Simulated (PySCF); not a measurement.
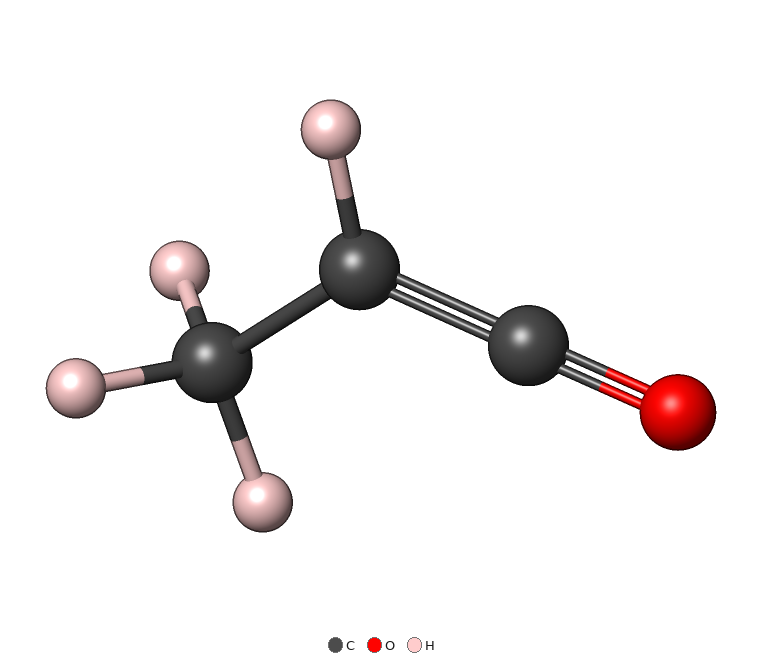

(Drawn from a calculation with PySCF.)

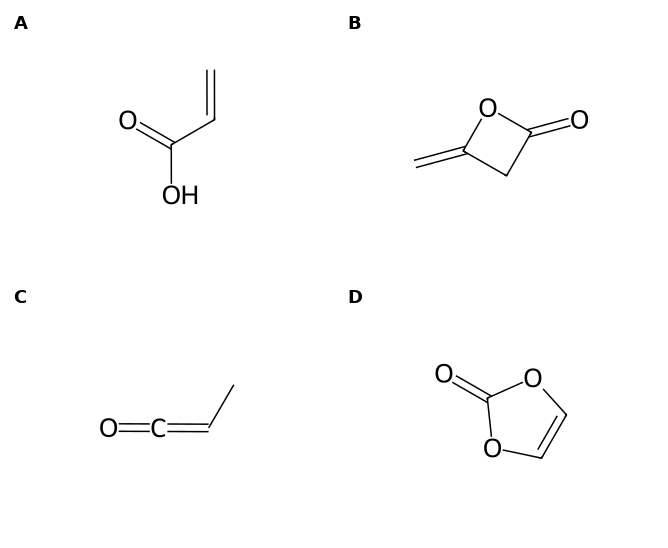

Which structural formula matches the 3D model?

Answer. C, `CC=C=O`.

Time and hardware: 4 timed runs behind this (inputs of 8 to 10 atoms) took 8.6 to 38 s of wall time each, on one thread of Arm Neoverse V1. The hosts were shared with other jobs.
